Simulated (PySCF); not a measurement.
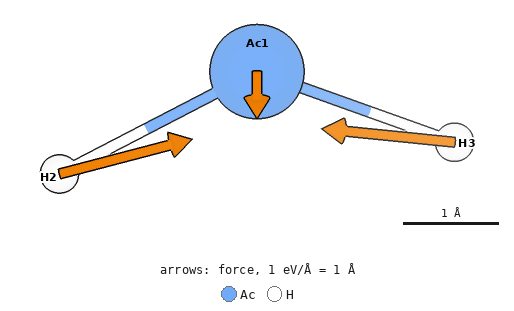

Starting geometry of AcH2 (charge +1) with the computed forces as orange arrows. The picture is a ball-and-stick view, seen at a tilt.

Theory: PySCF, RKS PBE0, Ac Stuttgart RSC 1997 with ECP60, H def2-SVP; non-relativistic Hamiltonian with scalar-relativistic core potentials; density fitting.

The input:
```
mol = gto.M(atom='''
Ac     0.00000     0.00000    -0.00845
H      2.14500    -0.00000     0.95145
H     -2.14500     0.00000     0.95145''',
    basis={'Ac': 'Stuttgart RSC 1997', 'H': 'def2-SVP'},
    ecp={'Ac': 'Stuttgart RSC 1997'},
    charge=1, spin=0)
mf = dft.RKS(mol, xc='PBE0')
mf.grids.atom_grid = (50, 194)  # f atoms: at least (60, 302), unpruned
mf = mf.density_fit()  # Ac AutoAux, H def2-universal-JKFIT
mf.conv_tol = 1e-08; mf.max_cycle = 55
mf.kernel(dm0)
# quasi-Newton relaxation in Cartesian coordinates to a largest gradient under 0.00045 Eh/bohr, steps kept in the point group
```

Run as
```bash
OMP_NUM_THREADS=2 python run.py
```

Q: Is this structure relaxed? If not, where do the atoms go?

A: It isn't relaxed: the largest force vector, on H atoms, is 1.48 eV/Å. The final displacements follow the starting forces only in part (cosine between the two patterns 0.78). The largest moves after the best rigid fit, 0.52 Å, are those of H2 and H3. Largest moves by element: H 0.52 Å, Ac 0.23 Å. Some distances before and after: Ac1–H2 2.350 → 2.092 Å. Among the angles between lasting bonds that change: H2–Ac1–H3 131.8° → 103.1°. The energy falls by 62.3 kJ/mol in 5 geometry steps. Largest force component: 1.5 eV/Å at the start, 0.0017 eV/Å at the end.

Run time: the PySCF run behind this (3 atoms in its input) needed 14 s (wall time) on 2 threads of Intel Xeon 6975P-C (Granite Rapids). The host was shared, so the time is rough.
